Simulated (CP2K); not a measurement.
# C3H4O (SMILES CC1=CO1) at AM1

What is the vertical singlet–triplet gap of C3H4O at AM1? 

Program for the calculation: CP2K 2026.2.

1 further run of the same task is left out (it didn't finish).

## 1. The molecule

C3H4O has 8 atoms, charge 0, and is taken as a singlet. SMILES: `CC1=CO1`. The shape is that of a GFN2-xTB optimisation.

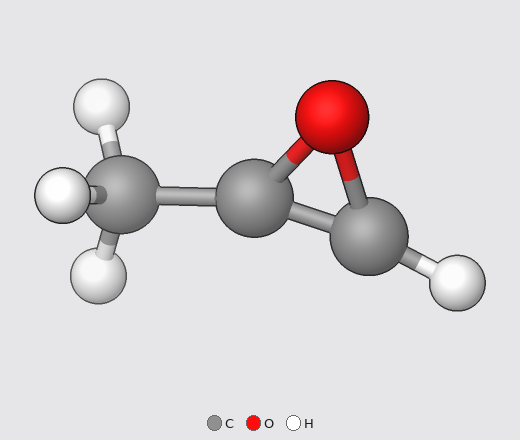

Viewed from a chosen angle; carbon grey, oxygen red, hydrogen white.

## 2. Energy and forces at AM1

molecule.inp reads:

```
&FORCE_EVAL
    METHOD Quickstep
    &DFT
        &QS
            METHOD AM1
            EPS_DEFAULT 1.0E-10
            &SE
                &COULOMB
                    CUTOFF [angstrom] 50
                    RC_RANGE [angstrom] 0
                &END COULOMB
                &EXCHANGE
                    CUTOFF [angstrom] 50
                    RC_RANGE [angstrom] 0
                &END EXCHANGE
            &END SE
        &END QS
        &POISSON
            PERIODIC NONE
            POISSON_SOLVER ANALYTIC
        &END POISSON
        &SCF
            SCF_GUESS ATOMIC
            EPS_SCF 1.0E-06
            MAX_SCF 80
            &DIAGONALIZATION
                ALGORITHM STANDARD
            &END DIAGONALIZATION
            &MIXING
                METHOD DIRECT_P_MIXING
                ALPHA 0.4
            &END MIXING
        &END SCF
        &PRINT
            &MOMENTS
                PERIODIC F
                REFERENCE COM
                MAX_MOMENT 1
            &END MOMENTS
            &MO ON
                ENERGIES T
                OCCUPATION_NUMBERS T
                NDIGITS 6
                &EACH
                    QS_SCF 0
                &END EACH
                ADD_LAST NUMERIC
            &END MO
            &HIRSHFELD OFF
            &END HIRSHFELD
        &END PRINT
    &END DFT
    &SUBSYS
        &CELL
            ABC 10.6 12.2 10.2
            PERIODIC NONE
        &END CELL
        &COORD
            SCALED T
            C    0.46140849   0.61026434   0.45994510
            C    0.51517358   0.51409877   0.52223333
            C    0.52942453   0.41420697   0.55600980
            O    0.62259811   0.49797172   0.60564608
            H    0.37740189   0.58765779   0.40507353
            H    0.43768491   0.67082992   0.53453824
            H    0.53088679   0.64680041   0.39435392
            H    0.52467547   0.32917008   0.57255294
        &END COORD
    &END SUBSYS
    &PRINT
        &FORCES ON
        &END FORCES
    &END PRINT
&END FORCE_EVAL

&GLOBAL
    PROJECT_NAME molecule
    RUN_TYPE ENERGY_FORCE
    PRINT_LEVEL MEDIUM
&END GLOBAL
```

Run with:

```console
$ OMP_NUM_THREADS=1 cp2k.psmp -i molecule.inp > molecule.out 2>&1
```

The program printed:

```text
CP2K| version string:                                       CP2K version 2026.2
[...]
 GLOBAL| Method name                                                        CP2K
[...]
 GLOBAL| Run type                                                   ENERGY_FORCE
[...]
                             - Atoms:                                          8
[...]
                             - Spherical basis functions:                     20
[...]
 Number of electrons:                                                         22
[...]
     1 P_Mix/Diag. 0.40E+00    0.0     0.67776153       -21.5165618123 -2.15E+01
[...]
    17 DIIS/Diag.  0.12E-06    0.0     0.00000034       -27.7628409112 -4.31E-12
  *** SCF run converged in    17 steps ***
  Core-core repulsion energy [eV]:                           1333.61230358190437
  Core Hamiltonian energy [eV]:                             -1204.70405915003948
  Two-electron integral energy [eV]:                        -1768.74713082896778
  Electronic energy [eV]:                                   -2089.07762456452338
  Total energy [eV]:                                         -755.46532098261912
  Atomic reference energy [eV]:                               757.98423155907005
  Heat of formation [kcal/mol]:                                58.08746243478129
[...]
 SE_DIPOLE| Moment [Debye]          2.02902468       0.13445301       1.41949999
 SE_DIPOLE| Derivative [a.u.]       0.00000000       0.00000000       0.00000000
 ENERGY| Total FORCE_EVAL ( QS ) energy [hartree]            -27.762840911180099
 FORCES| Atomic forces [hartree/bohr]
 FORCES|   Atom     x               y               z               |f|
 FORCES|      1  1.44310419E-02 -2.02100310E-02  1.40639949E-02   2.85393811E-02
 FORCES|      2 -1.34472540E-02  4.04143891E-02 -1.75596397E-02   4.60705159E-02
 FORCES|      3  1.54757432E-02 -1.81070968E-02  1.47116898E-02   2.79964176E-02
 FORCES|      4 -7.27714097E-03 -1.09781654E-02 -3.08330927E-03   1.35271465E-02
 FORCES|      5 -1.82873267E-02 -5.45710486E-03 -1.14892397E-02   2.22757478E-02
 FORCES|      6 -6.44636734E-03  1.50576245E-02  1.56621816E-02   2.26625603E-02
 FORCES|      7  1.46326506E-02  8.67648224E-03 -1.47210808E-02   2.24968004E-02
 FORCES|      8  9.18653359E-04 -9.39609786E-03  2.41540306E-03   9.74498594E-03
 FORCES| Sum    -4.57966998E-16 -5.68989300E-16 -7.07767178E-16
 FORCES| Total atomic force                                       1.01706292E-15
[...]
```

Run time: 0.26 s. Hardware: 1 thread of Arm Neoverse V1, shared host.

## 3. The triplet

job.inp reads:

```
&GLOBAL
  PROJECT_NAME job
  RUN_TYPE ENERGY_FORCE
  PRINT_LEVEL MEDIUM
&END GLOBAL

&FORCE_EVAL
  METHOD QS
  &DFT
    MULTIPLICITY 3
    SPIN_POLARIZED T
    &QS
      METHOD AM1
      EPS_DEFAULT 1.0E-10
      &SE
        &COULOMB
          CUTOFF [angstrom] 50
          RC_RANGE [angstrom] 0
        &END COULOMB
        &EXCHANGE
          CUTOFF [angstrom] 50
          RC_RANGE [angstrom] 0
        &END EXCHANGE
      &END SE
    &END QS
    &POISSON
      PERIODIC NONE
      POISSON_SOLVER ANALYTIC
    &END POISSON
    &SCF
      SCF_GUESS ATOMIC
      EPS_SCF 1.0E-06
      MAX_SCF 50
      &OT
        MINIMIZER CG
        PRECONDITIONER FULL_ALL
      &END OT
      &OUTER_SCF
        EPS_SCF 1.0E-06
        MAX_SCF 8
      &END OUTER_SCF
    &END SCF
    &PRINT
      &MOMENTS
        PERIODIC F
        REFERENCE COM
        MAX_MOMENT 1
      &END MOMENTS
      &MO_CUBES
        NLUMO 5
        NHOMO -1
        WRITE_CUBE F
      &END MO_CUBES
      &HIRSHFELD OFF
      &END HIRSHFELD
    &END PRINT
  &END DFT
  ! atoms, cell and kinds
  &SUBSYS
    ! box in angstrom
    &CELL
      ABC 10.6 12.2 10.2
      PERIODIC NONE
    &END CELL
    &COORD
      SCALED T
      C    0.46140849   0.61026434   0.45994510
      C    0.51517358   0.51409877   0.52223333
      C    0.52942453   0.41420697   0.55600980
      O    0.62259811   0.49797172   0.60564608
      H    0.37740189   0.58765779   0.40507353
      H    0.43768491   0.67082992   0.53453824
      H    0.53088679   0.64680041   0.39435392
      H    0.52467547   0.32917008   0.57255294
    &END COORD
  &END SUBSYS
  &PRINT
    &FORCES ON
    &END FORCES
  &END PRINT
&END FORCE_EVAL
```

Run with:

```console
$ OMP_NUM_THREADS=1 cp2k.psmp -i job.inp -o job.out
```

The program printed:

```text
CP2K| version string:                                       CP2K version 2026.2
[...]
 GLOBAL| Method name                                                        CP2K
[...]
 GLOBAL| Run type                                                   ENERGY_FORCE
[...]
                             - Atoms:                                          8
[...]
                             - Spherical basis functions:                     20
[...]
 Number of electrons:                                                         12
[...]
     1 OT CG       0.15E+00    0.0     0.21045682       -23.1398945717 -2.31E+01
[...]
    12 OT CG       0.94E+00    0.0     0.00000048       -27.7162097595 -3.08E-10
  *** SCF run converged in    12 steps ***
  Core-core repulsion energy [eV]:                           1333.61230358190437
  Core Hamiltonian energy [eV]:                             -1196.42252660250642
  Two-electron integral energy [eV]:                        -1782.77239958978316
  Electronic energy [eV]:                                   -2087.80872639739800
  Total energy [eV]:                                         -754.19642281549386
  Atomic reference energy [eV]:                               757.98423155907005
  Heat of formation [kcal/mol]:                                87.34895162996479
[...]
 SE_DIPOLE| Moment [Debye]          1.14666789       0.25037279       0.76347332
 SE_DIPOLE| Derivative [a.u.]       0.00000000       0.00000000       0.00000000
 *** WARNING in qs_scf_post_se.F:140 :: Printing of MO cube files not ***
 *** implemented for Semi-Empirical method.                           ***
 ENERGY| Total FORCE_EVAL ( QS ) energy [hartree]            -27.716209759579520
 FORCES| Atomic forces [hartree/bohr]
 FORCES|   Atom     x               y               z               |f|
 FORCES|      1  1.79614906E-02 -2.42260321E-02  1.74021737E-02   3.48188372E-02
 FORCES|      2  2.04952232E-03  1.78164534E-01 -3.31573044E-02   1.81235230E-01
 FORCES|      3  6.83758223E-02 -1.20138985E-01  7.20375331E-02   1.55878270E-01
 FORCES|      4 -8.02159728E-02 -4.26094550E-02 -4.89585057E-02   1.03184801E-01
 FORCES|      5 -1.77847546E-02 -6.27448977E-03 -1.09811082E-02   2.18231862E-02
 FORCES|      6 -6.70354580E-03  1.54691552E-02  1.55249845E-02   2.29184954E-02
 FORCES|      7  1.45077895E-02  9.05344251E-03 -1.50524703E-02   2.27819586E-02
 FORCES|      8  1.80964845E-03 -9.43816943E-03  3.18469733E-03   1.01240391E-02
 FORCES| Sum    -4.85722573E-16 -1.67921232E-15 -3.88578059E-16
 FORCES| Total atomic force                                       1.79071867E-15
[...]
```

It took 1.6 s on 1 thread of Arm Neoverse V1, shared host.

## 4. Results

At AM1:

```
                                          quantity          value
                             singlet: total energy   -27.76284 Eh
                            singlet: dipole moment         2.48 D
                              singlet: HOMO energy       -9.27 eV
singlet: heat of formation at this unrelaxed shape  58.1 kcal/mol
                 singlet: largest force on an atom     2.369 eV/Å
                             triplet: total energy   -27.71621 Eh
                            triplet: dipole moment         1.40 D
triplet: heat of formation at this unrelaxed shape  87.3 kcal/mol
                 triplet: largest force on an atom     9.319 eV/Å
  vertical energy of the triplet above the singlet       1.269 eV
```

**Reading.** At this shape the triplet lies 1.27 eV (29 kcal/mol) above the singlet. The largest force (singlet) is 2.37 eV/Å: the shape isn't a stationary point for this species at this level.
